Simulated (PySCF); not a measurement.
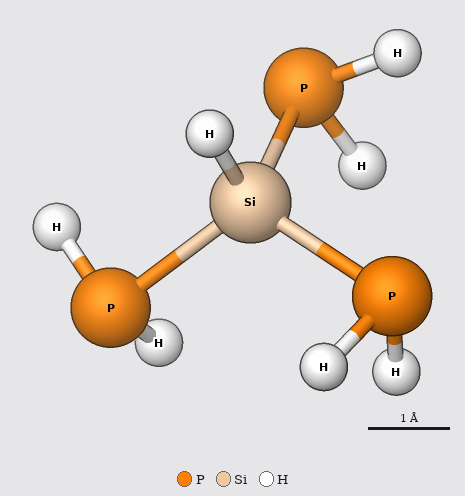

*The starting structure (ball-and-stick view, seen at a tilt).*

**Run report: SiP₃H₇, geometry relaxation**

The run: geometry relaxation of SiP₃H₇. Method and program: PBE0-D3(BJ)/def2-SVP geometry optimisation, gas phase (PySCF 2.14.0).

## Log
```
step   0  E = -1316.85079300  max force = 0.036962
step   1  E = -1316.85704732  max force = 0.008771
step   2  E = -1316.85750172  max force = 0.002048
step   3  E = -1316.85753686  max force = 0.000352
step   4  E = -1316.85754554  max force = 0.000777
step   5  E = -1316.85754849  max force = 0.000734
step   6  E = -1316.85754880  max force = 0.000353
optimisation converged
```

## Trajectory as extended XYZ (Å, eV, eV/Å), 7 frames, from step=0 to step=6
```
11
Properties=species:S:1:pos:R:3:forces:R:3 step=0 energy=-35833.33526
P    -1.6864   -1.2484    0.5838   -1.5917   1.6369  -1.0514
Si   -0.1098   -0.1618   -0.6235    0.0997   0.2495   0.4536
P     1.9657   -0.8924   -0.1397    0.0133  -0.5560   0.1603
P    -0.2543    2.1031   -0.5155    0.0240  -0.0938  -0.4370
H    -1.0994   -1.0263    1.7975    0.6698   0.3195   1.3304
H    -1.1286   -2.4650    0.4352    0.8777  -1.9007  -0.2880
H    -0.3317   -0.5177   -2.0289   -0.1262  -0.1373  -0.5215
H     2.6293    0.1175   -0.8539    0.2378   0.3746  -0.4150
H     2.0890   -0.1728    1.0735   -0.0952   0.0809   0.3160
H    -1.6682    2.0932   -0.6247   -0.2810   0.0487  -0.2303
H    -0.3675    2.1448    0.8806    0.1717  -0.0225   0.6828
11
Properties=species:S:1:pos:R:3:forces:R:3 step=1 energy=-35833.50545
P    -1.6719   -1.1753    0.4993    0.3717  -0.3661   0.2246
Si   -0.0407   -0.1136   -0.6691   -0.0391  -0.0239  -0.0492
P     2.0286   -0.8414   -0.0867    0.0218   0.1195  -0.0166
P    -0.2564    2.1391   -0.5026   -0.0721  -0.0054   0.1327
H    -1.0433   -0.9247    1.7815   -0.1429  -0.0875  -0.3516
H    -1.0691   -2.4917    0.3432   -0.1943   0.4510   0.0978
H    -0.2407   -0.4619   -2.1149    0.0206   0.0096   0.0822
H     2.7132    0.1918   -0.8099   -0.0449  -0.0661   0.0512
H     2.0449   -0.1136    1.1470   -0.0257  -0.0241  -0.0449
H    -1.6798    2.1099   -0.6713    0.0652   0.0023  -0.0148
H    -0.3488    2.1142    0.9302    0.0395  -0.0093  -0.1114
11
Properties=species:S:1:pos:R:3:forces:R:3 step=2 energy=-35833.51781
P    -1.6677   -1.1831    0.4955    0.0947  -0.1038   0.0397
Si   -0.0429   -0.1163   -0.6726   -0.0276  -0.0048  -0.0243
P     2.0246   -0.8342   -0.0852    0.0050   0.0161   0.0011
P    -0.2535    2.1354   -0.4991    0.0011  -0.0136   0.0176
H    -1.0404   -0.9294    1.7592   -0.0332  -0.0046  -0.0569
H    -1.0651   -2.4796    0.3570   -0.0497   0.1053   0.0165
H    -0.2377   -0.4654   -2.1140    0.0047  -0.0002   0.0014
H     2.7046    0.2008   -0.8012   -0.0002  -0.0003   0.0074
H     2.0227   -0.1071    1.1460   -0.0073  -0.0012   0.0055
H    -1.6739    2.1105   -0.6675    0.0013   0.0093  -0.0013
H    -0.3348    2.1014    0.9287    0.0110  -0.0021  -0.0066
11
Properties=species:S:1:pos:R:3:forces:R:3 step=3 energy=-35833.51877
P    -1.6649   -1.1900    0.4909   -0.0071   0.0016  -0.0155
Si   -0.0447   -0.1197   -0.6792   -0.0181  -0.0011  -0.0144
P     2.0230   -0.8286   -0.0833    0.0071   0.0018   0.0034
P    -0.2518    2.1312   -0.4985    0.0060  -0.0083  -0.0047
H    -1.0437   -0.9256    1.7509    0.0020   0.0125   0.0151
H    -1.0591   -2.4785    0.3629    0.0079  -0.0177  -0.0010
H    -0.2355   -0.4691   -2.1207    0.0022   0.0008  -0.0011
H     2.7019    0.2113   -0.7925    0.0042   0.0062   0.0042
H     2.0082   -0.1044    1.1495   -0.0047  -0.0009   0.0044
H    -1.6726    2.1147   -0.6622   -0.0028   0.0071   0.0046
H    -0.3248    2.0917    0.9291    0.0033  -0.0020   0.0049
11
Properties=species:S:1:pos:R:3:forces:R:3 step=4 energy=-35833.51901
P    -1.6634   -1.1964    0.4848   -0.0320   0.0264  -0.0242
Si   -0.0461   -0.1226   -0.6857   -0.0076  -0.0007  -0.0048
P     2.0222   -0.8236   -0.0816    0.0061  -0.0023   0.0006
P    -0.2509    2.1276   -0.4988    0.0044  -0.0029  -0.0090
H    -1.0487   -0.9193    1.7446    0.0081   0.0113   0.0228
H    -1.0514   -2.4816    0.3670    0.0219  -0.0400  -0.0020
H    -0.2328   -0.4718   -2.1276    0.0012   0.0012  -0.0019
H     2.7008    0.2222   -0.7825    0.0033   0.0062   0.0041
H     1.9948   -0.1035    1.1536   -0.0033  -0.0012   0.0038
H    -1.6725    2.1186   -0.6559   -0.0032   0.0033   0.0055
H    -0.3162    2.0831    0.9289    0.0011  -0.0013   0.0052
11
Properties=species:S:1:pos:R:3:forces:R:3 step=5 energy=-35833.51908
P    -1.6611   -1.2105    0.4682   -0.0377   0.0288  -0.0208
Si   -0.0479   -0.1280   -0.6996    0.0117   0.0006   0.0121
P     2.0215   -0.8129   -0.0778    0.0012  -0.0065  -0.0060
P    -0.2507    2.1206   -0.5003   -0.0024   0.0067  -0.0104
H    -1.0630   -0.9039    1.7297    0.0067   0.0032   0.0134
H    -1.0308   -2.4891    0.3754    0.0228  -0.0323   0.0007
H    -0.2251   -0.4760   -2.1428    0.0004   0.0019  -0.0019
H     2.6991    0.2478   -0.7573   -0.0001   0.0037   0.0040
H     1.9662   -0.1057    1.1639   -0.0003  -0.0022   0.0026
H    -1.6741    2.1244   -0.6405   -0.0015  -0.0042   0.0043
H    -0.2983    2.0661    0.9278   -0.0007   0.0004   0.0022
11
Properties=species:S:1:pos:R:3:forces:R:3 step=6 energy=-35833.51909
P    -1.6609   -1.2168    0.4578   -0.0182   0.0110  -0.0108
Si   -0.0473   -0.1294   -0.7050    0.0156   0.0012   0.0144
P     2.0223   -0.8089   -0.0764   -0.0024  -0.0053  -0.0072
P    -0.2525    2.1187   -0.5014   -0.0052   0.0073  -0.0072
H    -1.0734   -0.8966    1.7216    0.0009  -0.0008   0.0022
H    -1.0190   -2.4920    0.3783    0.0101  -0.0100   0.0015
H    -0.2190   -0.4755   -2.1492    0.0007   0.0018  -0.0013
H     2.6990    0.2606   -0.7431   -0.0011   0.0018   0.0035
H     1.9551   -0.1114    1.1702    0.0006  -0.0025   0.0022
H    -1.6767    2.1232   -0.6330   -0.0004  -0.0057   0.0021
H    -0.2917    2.0610    0.9269   -0.0005   0.0011   0.0006
```

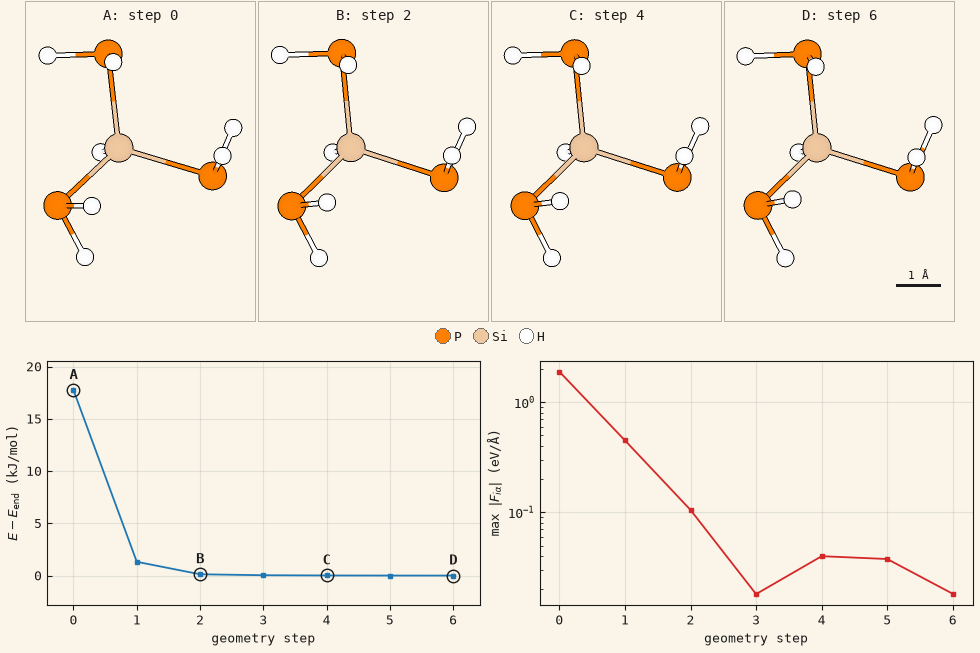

*Frames of the relaxation (ball-and-stick view, seen at an oblique angle) above the curves, on which the letters mark them (steps are counted from 0).*

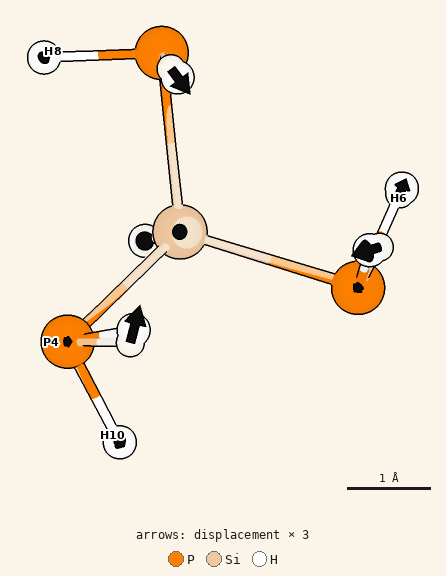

*Start (faint) and end (solid) with the displacements as black arrows, magnified 3 times (ball-and-stick view, seen at an oblique angle). The two geometries are laid on each other by the best rigid fit.*

The atom that moves furthest after the best rigid fit is H11 (0.16 Å). Largest moves by element: H 0.16 Å, Si 0.06 Å, P 0.04 Å. Distances before and after: P1–H6 1.347 → 1.430 Å, P1–H5 1.366 → 1.430 Å, Si2–H7 1.467 → 1.495 Å, P3–H8 1.404 → 1.430 Å. Among the angles that change: H10–P4–H11 89.8° → 93.7°, P1–Si2–P4 114.1° → 111.4°, Si2–P1–H5 95.5° → 93.1°. Over 6 geometry steps the energy falls by 17.7 kJ/mol. The largest force component goes from 1.9 to 0.018 eV/Å. (Atoms are counted from 1 in the order of the input.)

This output came from the following input.

## Input file
```
{"job": {"xc": "PBE0", "basis": "def2-SVP", "d3": "d3bj", "grid": 1, "shake": 0.01, "kind": "geom"}, "charge": 0, "multiplicity": 1}
P     -1.686360    -1.248380     0.583800
Si    -0.109810    -0.161770    -0.623500
P      1.965730    -0.892370    -0.139680
P     -0.254280     2.103100    -0.515510
H     -1.099420    -1.026320     1.797520
H     -1.128570    -2.464960     0.435170
H     -0.331730    -0.517700    -2.028890
H      2.629300     0.117460    -0.853940
H      2.088950    -0.172810     1.073470
H     -1.668210     2.093150    -0.624680
H     -0.367480     2.144790     0.880560
```

The first line tells a small driver script what to run in PySCF; the rest is the geometry in Å.

Run as:
```bash
OMP_NUM_THREADS=1 python <driver script> task.json out
```

## Results in brief

| quantity | value |
| --- | --- |
| outcome | converged |
| total energy | −1316.857549 hartree |
| dipole moment | 0.73 D |
| point group | C3 |
| hardware | 1 CPU thread, shared host |
| wall time | 31 s |
| peak memory | 0.45 GiB |

Hardware used: one thread of Arm Neoverse V2. The machine was shared with other jobs.
